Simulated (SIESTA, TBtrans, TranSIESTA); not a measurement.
# Transport through 7 atomic layers of ZnS(001), S-terminated, between Pd(100) leads (relaxed at zero bias, lead layers held), part 2 of 3

A study of how the conductance of 7 atomic layers of ZnS(001), S-terminated, between Pd(100) leads (relaxed at zero bias, lead layers held) changes with the level of theory. The current runs along the third cell vector; the first and last atoms are layers of the leads.

SIESTA 5.4.2, TranSIESTA 5.4.2 and TBtrans 5.4.2; PBE, numerical atomic orbitals (DZP), PseudoDojo norm-conserving files converted to PSML; other levels are named step by step (the session's first sound run).

So far. Step 2 (Relaxation with the leads held): The path lists 5 of the run's 6 geometries; the energy of the last one is missing from the table. From the first geometry to the last the energy changes by -0.149 eV. Step 3 (Bulk run of the lead): SIESTA lists orbital radii in bohr. The longest on the lead's atoms, 7.50 bohr, is 3.97 Å, so two such orbitals overlap up to 7.94 Å; the nearest atoms of layers two apart are 10.05 Å apart.

In doubt: a PseudoDojo file used here is known to give poor structures and forces, which bears on pressures, cells, forces and phonons.

### 4. The junction at zero bias

This step: PBE, numerical atomic orbitals (DZP), PseudoDojo norm-conserving files converted to PSML; open system by non-equilibrium Green functions (TranSIESTA 5.4.2).

System of this step: 7 atomic layers of ZnS(001), S-terminated, between Pd(100) leads as built, then relaxed. The cell holds 33 atoms: 26 Pd, 4 S and 3 Zn. Cell: a = 3.940 Å, b = 3.940 Å, c = 34.793 Å, α = 90.0°, β = 90.0°, γ = 90.0°. Regions: left electrode layer, 8 atoms (8 Pd); scattering region, 17 atoms (10 Pd, 4 S and 3 Zn); right electrode layer, 8 atoms (8 Pd). The structure's axis is c.

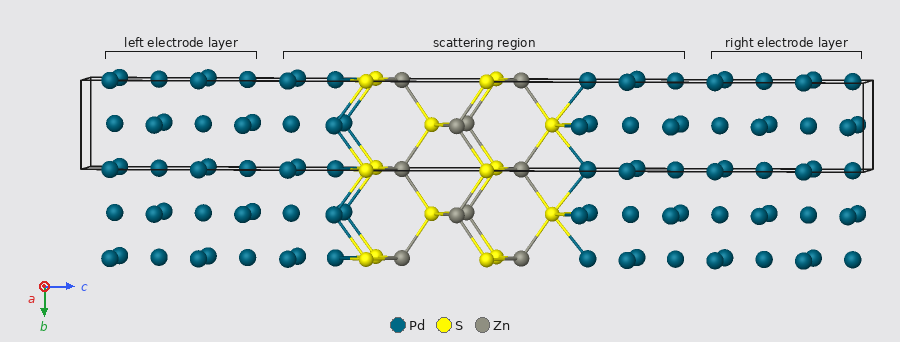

The cell of this step (palladium blue, sulfur yellow, zinc grey). 1×2×1 cells are drawn. Some periodic images of atoms are drawn too.

The scattering region is made self-consistent with the leads attached; the density comes from a contour in the complex plane, and the charge is free to flow in or out.

The input, DEV.fdf:

```
SystemLabel DEV
NumberOfAtoms 33
NumberOfSpecies 3
%block ChemicalSpeciesLabel
  1 46 Pd
  2 16 S
  3 30 Zn
%endblock ChemicalSpeciesLabel
LatticeConstant 1.0 Ang
%block LatticeVectors
  3.940000 0.000000 0.000000
  0.000000 3.940000 0.000000
  0.000000 0.000000 34.793227
%endblock LatticeVectors
AtomicCoordinatesFormat Ang
%block AtomicCoordinatesAndAtomicSpecies
  0.000000 0.000000 0.985000 1
  1.970000 1.970000 0.985000 1
  1.970000 0.000000 2.955000 1
  0.000000 1.970000 2.955000 1
  0.000000 0.000000 4.925000 1
  1.970000 1.970000 4.925000 1
  1.970000 0.000000 6.895000 1
  0.000000 1.970000 6.895000 1
  0.000000 0.000000 8.897796 1
  1.970000 1.970000 8.836111 1
  1.970000 0.000000 10.799872 1
  0.000000 1.970000 10.954441 1
  0.000000 -0.000000 12.381833 2
  1.970000 0.000000 13.756028 3
  1.970000 1.970000 15.080767 2
  0.000000 1.970000 16.410933 3
  -0.000000 -0.000000 17.741808 2
  1.970000 -0.000000 19.065618 3
  1.970000 1.970000 20.442337 2
  1.970000 0.000000 22.023589 1
  -0.000000 1.970000 21.869547 1
  -0.000000 -0.000000 23.990026 1
  1.970000 1.970000 23.927693 1
  1.970000 -0.000000 25.924691 1
  0.000000 1.970000 25.931443 1
  0.000000 0.000000 27.898227 1
  1.970000 1.970000 27.898227 1
  1.970000 0.000000 29.868227 1
  0.000000 1.970000 29.868227 1
  0.000000 0.000000 31.838227 1
  1.970000 1.970000 31.838227 1
  1.970000 0.000000 33.808227 1
  0.000000 1.970000 33.808227 1
%endblock AtomicCoordinatesAndAtomicSpecies
XC.Functional GGA
XC.Authors PBE
PAO.BasisSize DZP
PAO.EnergyShift 0.01 Ry
PAO.SplitNorm 0.15
Mesh.Cutoff 300 Ry
ElectronicTemperature 300 K
Spin non-polarized
MaxSCFIterations 200
SCF.MustConverge true
SCF.DM.Tolerance 0.002
SCF.H.Tolerance 0.03 eV
TS.SCF.DM.Tolerance 0.0001
TS.SCF.H.Tolerance 2.205e-04 Ry
SCF.Mixer.Method Pulay
SCF.Mixer.Weight 0.05
SCF.Mixer.History 10
WriteMullikenPop 1
%block kgrid.MonkhorstPack
  8 0 0 0.0
  0 8 0 0.0
  0 0 2 0.0
%endblock kgrid.MonkhorstPack
%block TS.Elecs
  Left
  Right
%endblock TS.Elecs
%block TS.Elec.Left
  HS ELEC.TSHS
  DM-init bulk
  chemical-potential Left
  semi-inf-direction -A3
  electrode-position 1
  bulk true
  Eta 0.0001 eV
  Out-of-core true
  tbt.Out-of-core false
%endblock TS.Elec.Left
%block TS.Elec.Right
  HS ELEC.TSHS
  DM-init bulk
  chemical-potential Right
  semi-inf-direction +A3
  electrode-position end -1
  bulk true
  Eta 0.0001 eV
  Out-of-core true
  tbt.Out-of-core false
%endblock TS.Elec.Right
%block TS.ChemPots
  Left
  Right
%endblock TS.ChemPots
%block TS.ChemPot.Left
  mu V/2
  contour.eq
    begin
      C-Left
      T-Left
    end
%endblock TS.ChemPot.Left
%block TS.Contour.C-Left
  part circle
  from -150.0 eV + V/2 to -10 kT + V/2
  points 40
  method g-legendre
%endblock TS.Contour.C-Left
%block TS.Contour.T-Left
  part tail
  from prev to inf
  points 10
  method g-fermi
%endblock TS.Contour.T-Left
%block TS.ChemPot.Right
  mu -V/2
  contour.eq
    begin
      C-Right
      T-Right
    end
%endblock TS.ChemPot.Right
%block TS.Contour.C-Right
  part circle
  from -150.0 eV - V/2 to -10 kT - V/2
  points 40
  method g-legendre
%endblock TS.Contour.C-Right
%block TS.Contour.T-Right
  part tail
  from prev to inf
  points 10
  method g-fermi
%endblock TS.Contour.T-Right
TS.Elecs.Neglect.Principal true
TS.Contours.Eq.Pole 2.5 eV
%block TS.Contours.nEq
  neq
%endblock TS.Contours.nEq
%block TS.Contour.nEq.neq
  part line
  from -|V|/2 - 5 kT to |V|/2 + 5 kT
  delta 0.02 eV
  method mid-rule
%endblock TS.Contour.nEq.neq
Diag.ParallelOverK true
SaveElectrostaticPotential true
DM.UseSaveDM true
SolutionMethod transiesta
TS.Voltage 0 eV
TS.SCF.dQ.Converge false
TS.Contours.nEq.Eta 0.005 eV
```

Launch:

```bash
$ OMP_NUM_THREADS=1 mpirun -n 4 siesta DEV.fdf > dzp.scf0.out
```

Log:

```text
[set-up: chosen lines alone; mixer, timer, moment and ruler lines and repeats of a warning are left out throughout]
                           *  WELCOME TO SIESTA  *
reinit: Reading from file DEV.fdf
reinit: System Label: DEV
Semicore shell(s) with  8 electrons included in the valence for Pd
Semicore shell(s) with  8 electrons included in the valence for Zn
# WARNING: This information might be incomplete!
siesta: System type = bulk
initatomlists: Number of atoms, orbitals, and projectors:     33   603   594
redata: Spin configuration                          = none
redata: Mesh Cutoff                                 =   300.0000 Ry
redata: Max. number of SCF Iter                     =      200
Total number of electrons:   552.000000
siesta: k-grid: Number of k-points = 77
Electrode: Left has very few k-points in the semi-infinite direction, at least 20 is recommended.
ts: Voltage                                         =    0.0000 Volts
ts: Electronic temperature                          =  300.000000 K
ts: Solution method                                 =    BTD
ts:           >> Electrodes <<
ts: >> Left
ts:   Semi-infinite direction for electrode         = negative wrt. E3
ts:   Chemical shift                                =    0.000000 eV
ts:   Electronic temperature                        =  300.000000 K
ts:   Bulk H, S in electrode region                 =    T
ts: >> Right
ts:   Semi-infinite direction for electrode         = positive wrt. E3
ts:   Chemical shift                                =    0.000000 eV
ts:   Electronic temperature                        =  300.000000 K
ts:   Bulk H, S in electrode region                 =    T
ts:            >> Residual contour <<
ts:    Number of poles                              =   16
ts:          >> Equilibrium contour <<
 Left principal cell is perfect!
 Right principal cell is perfect!
Attempting to read DM, EDM from TSDE file... Failed...
Attempting to read DM from file... Failed...
transiesta: Initialization run using siesta
InitMesh: MESH = 48 x 48 x 384 = 884736
InitMesh: Mesh cutoff (required, used) =   300.000   336.647 Ry
[...]
iscf     Eharris(eV)        E_KS(eV)     FreeEng(eV)     dDmax    Ef(eV) dHmax(eV)
   scf:    1   -59822.824664   -96054.244416   -96054.255855  1.965378 -1.932322**********
   scf:    2  1652665.270102   418151.994417   418151.948280181.896373-27.155971**********
   scf:    3  -237253.447618   -87527.357867   -87527.448625176.971851 -4.709654**********
   scf:    4  -117518.847951  -111509.378022  -111509.468255  4.635863 -5.894734653.745458
   scf:    5  -114400.458999  -113926.314138  -113926.442176  4.927988 -4.900796127.653034
   scf:    6  -112134.288206  -113510.228046  -113510.345605  0.225424 -4.844553168.478933
   scf:    7  -113409.831753  -113877.186780  -113877.303712  0.605032 -4.853647159.883344
   scf:    8  -109901.339752  -112989.522651  -112989.600495  0.410965 -5.503805374.344621
   scf:    9  -113812.949995  -113450.445926  -113450.557798  0.283968 -5.449525294.771797
   scf:   10  -113550.182339  -114025.470446  -114025.594194  0.343581 -5.060275 86.712749
   scf:   11  -114062.174775  -114044.658348  -114044.784498  0.014361 -5.103102 72.218534
   scf:   12  -113973.800473  -114070.429067  -114070.549793  0.117010 -5.368126 57.066614
   scf:   13  -114039.697122  -114084.449229  -114084.583246  0.092109 -5.412832 36.101605
   scf:   14  -114084.707404  -114092.539444  -114092.664175  0.049875 -5.463124 10.446367
   scf:   15  -114093.367855  -114093.627354  -114093.754771  0.037597 -5.577896  5.556190
   scf:   16  -114094.203026  -114094.005885  -114094.135047  0.009818 -5.594569  5.284873
   scf:   17  -114091.324959  -114093.413935  -114093.543132  0.019025 -5.667672 10.750393
   scf:   18  -114094.012553  -114094.315267  -114094.447360  0.015938 -5.669818  2.044787
   scf:   19  -114094.042017  -114094.265741  -114094.397417  0.004422 -5.681375  3.142009
   scf:   20  -114094.326594  -114094.343920  -114094.476803  0.006413 -5.682723  0.552790
   scf:   21  -114094.346373  -114094.345528  -114094.478622  0.002115 -5.688580  0.309459
   scf:   22  -114094.344683  -114094.346031  -114094.479145  0.000847 -5.688104  0.243868
   scf:   23  -114094.347002  -114094.346655  -114094.479922  0.001637 -5.688183  0.102021
   scf:   24  -114094.346723  -114094.346741  -114094.480108  0.000812 -5.688439  0.071911
[... further lines left out ...]
ts-q:     0.045   142.804    -0.067   142.804    -0.054 -0.265E+03
ts-scf:   13    82128.207000    82130.298513    82130.298513  0.044029 -5.690788408.479486
ts-q:     0.043   142.804    -0.064   142.804    -0.053 -0.265E+03
ts-scf:   14    82128.651535    82133.186149    82133.186149  0.079272 -5.690788  0.048113
ts-q:     0.043   142.804    -0.064   142.804    -0.053 -0.265E+03
ts-scf:   15    82133.186417    82133.186193    82133.186193  0.000014 -5.690788  0.029142
ts-q:     0.043   142.804    -0.064   142.804    -0.053 -0.265E+03
ts-scf:   16    82133.186220    82133.186224    82133.186224  0.000002 -5.690788  0.027638
ts-q:     0.043   142.804    -0.064   142.804    -0.053 -0.265E+03
ts-scf:   17    82133.186252    82133.186253    82133.186253  0.000002 -5.690788  0.026256
ts-q:     0.043   142.804    -0.064   142.804    -0.053 -0.265E+03
ts-scf:   18    82133.186279    82133.186281    82133.186281  0.000002 -5.690788  0.024943
ts-q:     0.043   142.804    -0.064   142.804    -0.053 -0.265E+03
ts-scf:   19    82133.186306    82133.186307    82133.186307  0.000002 -5.690788  0.023696
ts-q:     0.043   142.804    -0.064   142.804    -0.053 -0.265E+03
ts-scf:   20    82133.186331    82133.186332    82133.186332  0.000002 -5.690788  0.022511
ts-q:     0.043   142.804    -0.064   142.804    -0.053 -0.265E+03
ts-scf:   21    82133.186355    82133.186356    82133.186356  0.000002 -5.690788  0.021385
ts-q:     0.043   142.804    -0.064   142.804    -0.053 -0.265E+03
ts-scf:   22    82133.186377    82133.186378    82133.186378  0.000002 -5.690788  0.020316
ts-q:     0.043   142.804    -0.064   142.804    -0.053 -0.265E+03
ts-scf:   23    82133.186404    82133.186401    82133.186401  0.000002 -5.690788  0.019899
ts-q:     0.043   142.804    -0.064   142.804    -0.053 -0.265E+03
ts-scf:   24    82133.186786    82133.186806    82133.186806  0.000033 -5.690788  0.000007
SCF Convergence by DM+H criterion
max |DM_out - DM_in|         :     0.0000333210
max |H_out - H_in|      (eV) :     0.0000072372
     Q(TS) - Q(dev)          :  -265.2703717709
SCF cycle converged after 24 iterations
[...]
siesta: E_KS(eV) =           102419.6882
[...]
transiesta: Charge distribution, target =    552.00000
Total charge                  [Q]  :    286.72963
Device                        [D]  :      0.04306
Left                          [E1] :   142.80365
Left                 / device [C1] :    -0.06403
Right                         [E2] :   142.80365
Right                / device [C2] :    -0.05305
Other                         [O]  :      1.19635
Excess charge                [dQ]  : -2.65270E+02
[...]
siesta: Final energy (eV):
siesta:  Band Struct. = -269674.013830
siesta:       Kinetic =   19740.671982
siesta:       Hartree =-1134387.068020
siesta:         Edftu =       0.000000
siesta:       Eso     =       0.000000
siesta:    Ext. field =       0.000000
siesta:         Exch. =  -10807.984775
siesta:         Corr. =    -597.151963
siesta:     Bulk bias =       0.000000
siesta:   Exch.-corr. =  -11405.136739
siesta:  Ion-electron = 1234370.461841
siesta:       Ion-ion =   -5899.240862
siesta:       Ekinion =       0.000000
siesta: D3 dispersion =       0.000000
siesta:         Total =  102419.688202
ts:         E-dN  =       0.000000
ts:     Band Stru =     149.413517
ts:       Kinetic =       1.019843
ts:      Ion-elec = 1233823.612583
ts:         Total =   82133.186806
siesta:         Fermi =      -5.690788
[...]
WARNING: BASIS_ENTHALPY and BASIS_HARRIS_ENTHALPY files are deprecated. They will be removed in future releases.
[...]
Job completed
Job completed
```

It took 18 min on 4 MPI ranks of Arm Neoverse V1, shared host; peak memory 1.5 GiB.

The run finished; it serves as a test, and its numbers are not taken as the result.

The cycle met its tolerances with 265 electrons missing, so this case is not a sound solution and its transmission is not used. The charge balance is the check that shows it.

### 5. Self-consistent junction, 0 V, case periodic cell

This step: PBE, numerical atomic orbitals (DZP), PseudoDojo norm-conserving files converted to PSML; periodic run of the junction (SIESTA 5.4.2).

Changed here: periodic cell. A periodic run needs no contour and no self-energies in its cycle; at zero bias it agrees with the open one where the leads screen well.

DEV.fdf: that of step 4 with these lines changed.

```diff
@@ -60,6 +60,4 @@
 SCF.MustConverge true
-SCF.DM.Tolerance 0.002
-SCF.H.Tolerance 0.03 eV
-TS.SCF.DM.Tolerance 0.0001
-TS.SCF.H.Tolerance 2.205e-04 Ry
+SCF.DM.Tolerance 0.0001
+SCF.H.Tolerance 0.001 eV
 SCF.Mixer.Method Pulay
@@ -157,5 +155,3 @@
 DM.UseSaveDM true
-SolutionMethod transiesta
-TS.Voltage 0 eV
-TS.SCF.dQ.Converge false
-TS.Contours.nEq.Eta 0.005 eV
+SolutionMethod diagon
+TS.HS.Save true
```

Launch:

```bash
$ OMP_NUM_THREADS=1 mpirun -n 4 siesta DEV.fdf > periodic.scf0.out
```

Log:

```text
[...]
initatomlists: Number of atoms, orbitals, and projectors:     33   603   594
siesta: k-grid: Number of k-points = 77
Attempting to read DM from file... Failed...
InitMesh: MESH = 48 x 48 x 384 = 884736
[...]
iscf     Eharris(eV)        E_KS(eV)     FreeEng(eV)     dDmax    Ef(eV) dHmax(eV)
[...]
scf:   41  -114094.346398  -114094.346396  -114094.480771  0.000011 -4.628134  0.001964
   scf:   42  -114094.346407  -114094.346402  -114094.480771  0.000023 -4.628112  0.001217
   scf:   43  -114094.346402  -114094.346402  -114094.480771  0.000031 -4.628163  0.001101
   scf:   44  -114094.346410  -114094.346406  -114094.480771  0.000025 -4.628153  0.000406
[...]
SCF Convergence by DM+H criterion
max |DM_out - DM_in|         :     0.0000249583
max |H_out - H_in|      (eV) :     0.0004064779
SCF cycle converged after 44 iterations
siesta:         Total = -114094.346406
siesta:         Fermi =      -4.628153
Job completed
```

The job ended after 14 min (4 MPI ranks; peak memory 1.5 GiB).

Counted from each run's Fermi level, the end layer's on-site energies lie 0.0061 eV from those of the bulk electrode, a small step on average.

### 6. Transmission at zero bias

This step: PBE, numerical atomic orbitals (DZP), PseudoDojo norm-conserving files converted to PSML; Hamiltonian of the periodic cell between leads' self-energies (TBtrans 5.4.2).

With the Hamiltonian fixed, the transmission follows on an energy grid along the real axis; no further self-consistency is needed.

The input, TBT.fdf:

```
TS.Voltage 0 eV
TBT.HS DEV.TSHS
%block TBT.k
  14 0 0 0.0
  0 14 0 0.0
  0 0 1 0.0
%endblock TBT.k
%block TBT.Contour.line
  from -0.62 eV to 0.62 eV
  delta 0.04 eV
  method mid-rule
%endblock TBT.Contour.line
TBT.T.Bulk true
TBT.DOS.Gf true
TBT.T.Eig 0
TBT.Elecs.Eta 0.0001 eV
%include DEV.fdf
```

Launch:

```bash
$ OMP_NUM_THREADS=1 mpirun -n 4 tbtrans TBT.fdf > periodic.tbt0.out
```

Log:

```text
[set-up: chosen lines alone; mixer, timer, moment and ruler lines and repeats of a warning are left out throughout]
                           *  WELCOME TO TBtrans  *
reinit: Reading from file TBT.fdf
reinit: System Label: DEV
tbt: Number of transport k-points = 100
tbt: Electronic temperature (reference)             =  300.0000 K
tbt: No applied bias
tbt:           >> Electrodes <<
tbt: >> Left
tbt:   Chemical shift                               =    0.000000 eV
tbt:   Electronic temperature                       =  300.000000 K
tbt:   Electrode self-energy imaginary Eta          =  0.1000E-03 eV
tbt: >> Right
tbt:   Chemical shift                               =    0.000000 eV
tbt:   Electronic temperature                       =  300.000000 K
tbt:   Electrode self-energy imaginary Eta          =  0.1000E-03 eV
ts:              >> TBtrans contour <<
 Left principal cell is perfect!
 Right principal cell is perfect!
Region (17): [A]-device
  [ 9 -- 25 ]
  [ 1 -- 8 ]
  [ 9 -- 14 ]
  [ 26 -- 33 ]
  [ 19 -- 25 ]
Region (4): [TRI] device region
tbt: [memory] sum of electrode and sparse: 13.142 MB
tbt: Estimated file size of DEV.TBT.nc: 7.176 MB
[...]
Currents (ensure entire Fermi function window):
Left -> Right, V [V] / I [A]:  0.00000     V /  0.00000     A
Left -> Right, V [V] / P [W]:  0.00000     V /  0.00000     W
```

The job ended after 5 min (4 MPI ranks; peak memory 0.23 GiB).

This step gave:

```yaml
transmission_at_the_fermi_level: 0.07375
open_channels_of_the_lead: 3.163
conductance: 0.06785 G₀
conductance_per_area: 3.39e13 S/m²
```

One spin. Transmission against energy, zero at the Fermi level:

```csv
energy (eV),transmission
-0.600,0.0174
-0.480,0.0179
-0.320,0.0236
-0.200,0.0447
-0.080,0.0627
-0.040,0.0783
0.000,0.0737
0.080,0.0414
0.200,0.0435
0.280,0.0507
0.320,0.0251
0.360,0.0318
0.480,0.0186
0.600,0.0139
```

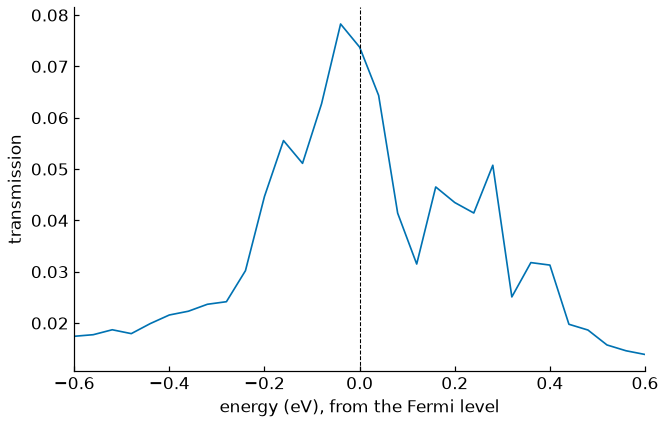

Transmission, plotted against energy.

At the mean Fermi level; k in fractions of b1, b2. Transmission by k, the first 40 of 100 rows:

```csv
k1,k2,weight,t
-0.4286,0,0.0102,0.007677
-0.3571,0,0.0102,0.006808
-0.2857,0,0.0102,0.003623
-0.2143,0,0.0102,0.2721
-0.1429,0,0.0102,0.2775
-0.07143,0,0.0102,0.2819
0,0,0.005102,0.2234
0.5,0,0.005102,0.007536
-0.4286,0.07143,0.0102,0.01647
-0.3571,0.07143,0.0102,0.01234
-0.2857,0.07143,0.0102,0.004742
-0.2143,0.07143,0.0102,0.124
-0.1429,0.07143,0.0102,0.7267
-0.07143,0.07143,0.0102,0.2925
0,0.07143,0.0102,0.2698
0.07143,0.07143,0.0102,0.2925
0.1429,0.07143,0.0102,0.7267
0.2143,0.07143,0.0102,0.124
0.2857,0.07143,0.0102,0.004742
0.3571,0.07143,0.0102,0.01234
0.4286,0.07143,0.0102,0.01647
0.5,0.07143,0.0102,0.01709
-0.4286,0.1429,0.0102,0.004805
-0.3571,0.1429,0.0102,0.004471
-0.2857,0.1429,0.0102,0.01748
-0.2143,0.1429,0.0102,0.03942
-0.1429,0.1429,0.0102,0.4422
-0.07143,0.1429,0.0102,0.4652
0,0.1429,0.0102,0.3126
0.07143,0.1429,0.0102,0.4652
0.1429,0.1429,0.0102,0.4422
0.2143,0.1429,0.0102,0.03942
0.2857,0.1429,0.0102,0.01748
0.3571,0.1429,0.0102,0.004471
0.4286,0.1429,0.0102,0.004805
0.5,0.1429,0.0102,0.009548
-0.4286,0.2143,0.0102,0.02332
-0.3571,0.2143,0.0102,7.30e-4
-0.2857,0.2143,0.0102,0.0139
-0.2143,0.2143,0.0102,0.0264
```

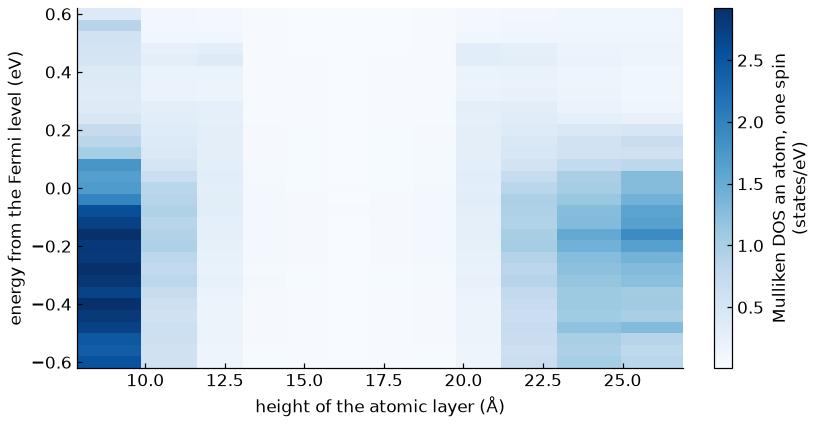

Mulliken DOS an atom, one spin over height of the atomic layer and energy from the Fermi level.

One spin. Table of open channels of the lead by energy, zero at the Fermi level:

```csv
energy (eV),open channels of the lead
-0.600,4.65
-0.520,4.45
-0.440,4.55
-0.400,4.77
-0.320,4.73
-0.240,4.61
-0.160,4.95
-0.120,4.61
-0.040,3.65
0.000,3.16
0.040,2.69
0.120,1.98
0.160,1.98
0.240,1.47
0.320,1.19
0.400,1.23
0.440,1.31
0.520,1.31
0.600,1.29
```

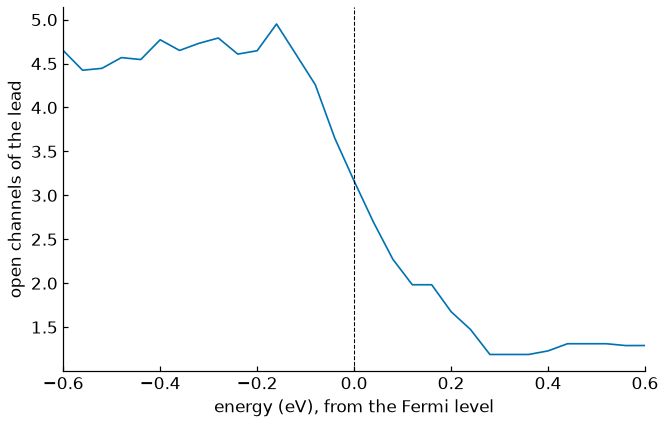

Open channels of the lead, plotted against energy.

One spin; device region. The density of states, device by energy, zero at the Fermi level; read off at these points:

```csv
energy (eV),"density of states, device (states/eV)"
-0.600,11.8
-0.480,13.7
-0.320,14.6
-0.200,16.6
-0.160,17.8
-0.080,15.5
0.000,12.3
0.080,9.63
0.200,5.57
0.320,2.67
0.480,3.58
0.600,1.90
```

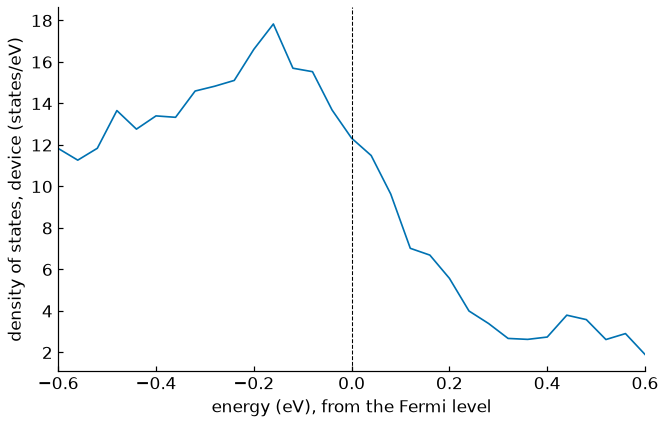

Density of states, device, plotted against energy.

The conductance is 0.0678 G0. The layers next to the electrodes carry up to 3.2 times the density of states of their neighbours, as a mean over the energy window, which a clean join to the bulk electrodes would not give, so these densities of states aren't the junction's own. In two junctions of this kind that were run again with their own Hamiltonian in the electrode layers, the excess vanished and the conductance moved by 4 and 5 % (one of them with a smaller broadening too); single k-points can move more. By hand: With G0 = 2e²/h = 77.48 µS, G = 0.0678 × 77.48 µS = 5.26 µS, a resistance of 190 kΩ a cell. Per area that is a resistance of 0.0295 Ω µm².

(Continued in part 3 of 3.)

[Logs are printed without paths, hosts, clocks, repeated set-up lines and the standing remarks that a program may print on its own settings, such as how far it seeks lower states.]

[Hosts, paths, dates, database ids (printed as entryN), source tags and the programs' standing remarks are cut or masked in the printed files.]

[The hand estimate by Mott's formula is printed only where it lies within 25 % of the full integral.]
